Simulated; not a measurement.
## AgGeF3 (model cell, started as cubic perovskite with Ge in the octahedra), mode at q = (0, 0, -0.5) of 185.5i cm⁻¹, pattern of space group no. 11: energy from the parent against largest atomic shift, fitted and tested on a withheld row

System: AgGeF3 (model cell, started as cubic perovskite with Ge in the octahedra), mode at q = (0, 0, -0.5) of 185.5i cm⁻¹, pattern of space group no. 11, 2 Ag, 2 Ge and 6 F in the cell. Cell as run: a = 4.264, b = 4.264, c = 8.528 Å, angles 90.0, 90.0, 90.0°, 10 atoms. From the study “AgGeF3 (model cell, started as cubic perovskite with Ge in the octahedra): following an unstable mode”.

Method: DFT PBEsol, scalar-relativistic, plane waves, PAW; PAW set soft_1. Settings shared by all rows: cutoff 420 eV. Each path keeps the symmetry of its pattern, so a lower phase may lie along a pattern not tried. The starting cell was built on a prototype and not taken from a measurement, so the phase need not exist.

The table, with one value held back:

| largest atomic shift (Å) | energy from the parent (meV/atom) |
| --- | --- |
| 0 | 0.00 |
| 0.04 | -0.49 |
| 0.08 | -1.84 |
| 0.14 | -4.78 |
| 0.22 | ? |
| 0.32 | 3.17 |
| 0.45 | 77.07 |

**Question.** What energy from the parent should the row at largest atomic shift = 0.22 Å hold? Fit a suitable law to the other rows.

**Law.** Measured from the parent, where it is zero, the energy is expanded in even powers of the amplitude, as for a mode whose two signs are alike. In symbols, E = c2 u² + c4 u⁴ + c6 u⁶, with energy from the parent in meV/atom.

**Fit.** Least squares on 5 rows gives c2 = -307.232, c4 = 3206.45 and c6 = 939.307.

| largest atomic shift (Å) | computed | fit | computed − fit |
| --- | --- | --- | --- |
| 0.04 | -0.49 | -0.483 | -0.007 |
| 0.08 | -1.84 | -1.835 | -0.005 |
| 0.14 | -4.78 | -4.783 | 0.003 |
| 0.32 | 3.17 | 3.170 | 0.000 |
| 0.45 | 77.07 | 77.070 | 0.000 |

The quadratic term is negative, so the parent is unstable along this mode; the fit's minimum lies at u = 0.217 Å, 7.26 meV/atom down.

**Prediction.** At largest atomic shift = 0.22 Å the law predicts -7.252 meV/atom. The computed value is -7.19 meV/atom, 0.062 above the prediction. The row lies between fitted rows, so this is an interpolation. The miss is 16 times the rms residual of the fit, 0.004.

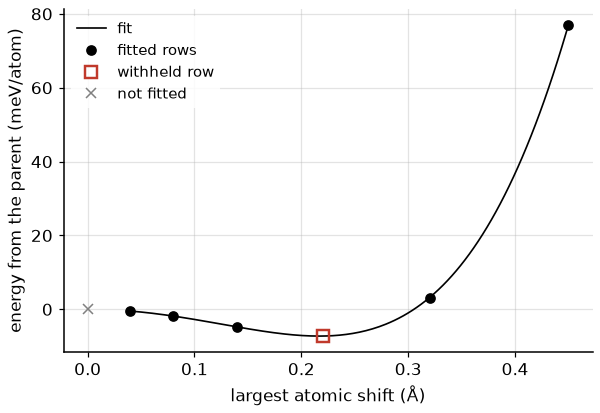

The rows, the fitted law and the withheld row.

Wall times in the study that this comes from, which may hold more runs than are used here (PBEsol, AgGeF3, cutoff 420 eV), all on 4 threads of Arm Neoverse V2, shared host:

| run | atoms | k-mesh | q-mesh | runs | wall time |
| --- | --- | --- | --- | --- | --- |
| SCF | 5 | 4×4×4 | – | 1 | 0.77 s |
| cell relaxation | 5 | 8×8×8 | – | 5 | 3.2 s to 4.1 min each |
| DFPT phonons | 5 | 8×8×8 | – | 1 | 40 s |
| DFPT phonons | 5 | 8×8×8 | 4×4×4 | 1 | 16 min |
| SCF | 5 | 8×8×8 | – | 18 | 1.4 to 7.5 s each |
| cell relaxation | 5 | 6×6×6 | – | 3 | 13 to 18 s each |
| DFPT phonons | 5 | 6×6×6 | – | 3 | 91 s to 2.2 min each |
| SCF | 10 | 8×8×4 | – | 21 | 6.5 to 19 s each |
| cell relaxation | 10 | 8×8×4 | – | 2 | 3.2 to 4.4 min each |
| cell relaxation | 10 | 6×6×4 | – | 1 | 44 s |
| DFPT phonons | 10 | 6×6×4 | – | 1 | 6.4 min |
| cell relaxation | 10 | 4×8×8 | – | 1 | 42 s |
| DFPT phonons | 10 | 4×8×8 | – | 1 | 6.2 min |

[Hosts, paths, dates, database ids (printed as entryN), source tags and the programs' standing remarks are cut or masked in the printed files.]
